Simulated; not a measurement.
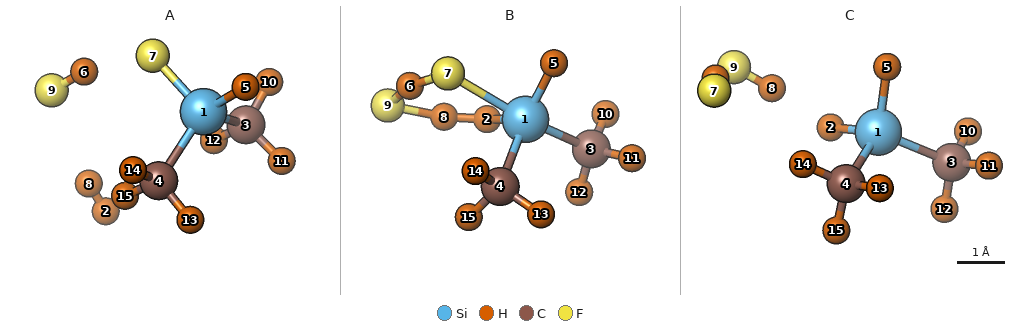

Three geometries of C$_{2}$H$_{10}$F$_{2}$Si: a saddle point and the two minima that it joins, in shuffled order. The picture is a ball-and-stick view, seen from a free direction. Sticks join atoms that are closer than about 1.2 times the sum of their covalent radii (a little more with hydrogen).

Stationary points at PBE0-D4/def2-TZVP, single-point energies with CCSD(T)/CBS (def2-TZVPP where no basis is named). The energies are electronic, without zero-point or thermal terms, and both ends are the minima reached downhill from the saddle, with any fragments still in contact. CCSD(T)/CBS stands for a frozen-core estimate: MP2 correlation extrapolated from def2-TZVPP and def2-QZVPP, CCSD(T) minus MP2 from the smaller set.

Identify the saddle point and describe the reaction.

Answer. Frame B is the saddle point. Counted by bonded pieces, C holds C₂H₈Si + HF + HF and A holds C₂H₇FSi + HF + H₂. From C over the saddle to A, bonds form: Si1–F7 (4.02 → 1.99 → 1.63 Å), H2–H8 (1.51 → 0.92 → 0.75 Å), H6–F9 (1.71 → 1.14 → 0.93 Å). Bonds break: Si1–H2 (1.51 → 1.70 → 4.37 Å), H6–F7 (0.93 → 1.13 → 1.72 Å), H8–F9 (0.94 → 1.25 → 2.52 Å). The saddle has one imaginary mode, 1026i cm⁻¹. With CCSD(T)/CBS the barrier is 1.53 eV from C and 2.73 eV from A, and A lies 1.20 eV below C.

Cost: 3 of the runs behind this (PBE0-D4/def2-TZVP vibrational analysis; inputs of 15 atoms) took 3.4 to 3.7 min of wall time each, on 8 threads of Arm Neoverse N1. Launch command: `dft run in.yaml --threads 8 --pin off --events-out ev --progress --plain --max-ram 19148MiB`. The hosts were shared with other jobs. The program was a development build.
